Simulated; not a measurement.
Single-point calculation of CH3Ga

The run: single-point calculation of CH3Ga. Method and program: PBE0/def2-SVP, RKS, dispersion D4.

The geometry was optimised with r2SCAN/def2-SVP.

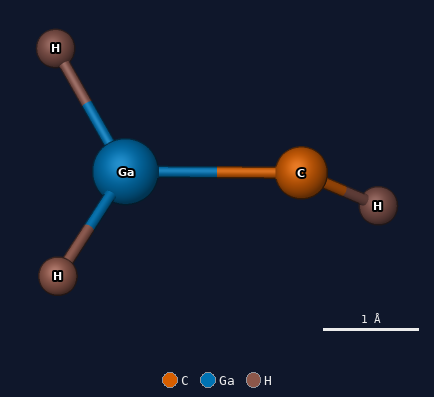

Figure 1. The structure as given in the input (ball-and-stick view, seen at a tilt). Sticks mark near contacts. Bond lengths as drawn: C–Ga 1.85 Å, C–H 1.10 Å and Ga–H 1.56 Å.

**The input**
```yaml
crystal:
  periodic: [false, false, false]
  atoms:
    - {symbol: C, position_ang: [0.751359, -0.312319, 0.690314]}
    - {symbol: Ga, position_ang: [-0.393711, -1.646299, 0.106227]}
    - {symbol: H, position_ang: [0.772500, 0.501962, 1.431964]}
    - {symbol: H, position_ang: [-0.186452, -3.083143, 0.668065]}
    - {symbol: H, position_ang: [-1.234696, -1.377402, -1.175770]}
basis:
  gaussian: {orbitals: def2-SVP}
hamiltonian: {xc: pbe0, dispersion: d4}
```

Run as:
```bash
dft run molecule.yaml --threads 1 --pin off --max-ram 3480MiB --events-out events.jsonl --progress --plain --runs-dir runs
```

**The program's output**
```
Functional definition: PBE0
  name "PBE0"
  parameter a = 0.25
  parameter kappa = 0.804
  parameter beta = 0.06672455060314922
  exchange = (1 - a)*pbe_x(kappa = kappa, mu = beta*pi^2/3) + a*exact_x
  correlation = pbe_c(beta = beta)
626 factors; integrals over basis functions are off by at most 7.7e-4 eV
mean field evaluation 1: about -53440.7581 eV, gradient 3.1e1 eV
mean field evaluation 2: about -53434.9471 eV, gradient 5.1e1 eV
mean field evaluation 4: about -53442.9358 eV, gradient 3.0e0 eV
mean field evaluation 8: about -53442.9805 eV, gradient 7.9e-2 eV
mean field evaluation 16: about -53442.9805 eV, gradient 2.9e-5 eV
mean field -53442.98050494 eV, -1963.9933086032 hartree, gradient 2.9e-5 eV, S^2 0.000000; 0 other end points of the search recorded, 0 dependent functions left out
reference -53442.98053089 eV, -1963.9933095568 hartree; 20, 20 occupied and 41, 41 virtual orbitals, 626 factors
Total energy: -53443.03404404 eV, -1963.9952761289 hartree
```

**Results in brief**

```csv
quantity,value
outcome,converged
total energy,−1963.995276 hartree
SCF energy,−1963.993310 hartree
dispersion energy,−0.001967 hartree
basis functions,61
SCF solution under orbital rotations,stable
hardware,"1 thread of Arm Neoverse V1, 24 GiB of memory available, shared host"
wall time,1.3 s
peak memory,0.1 GiB
```
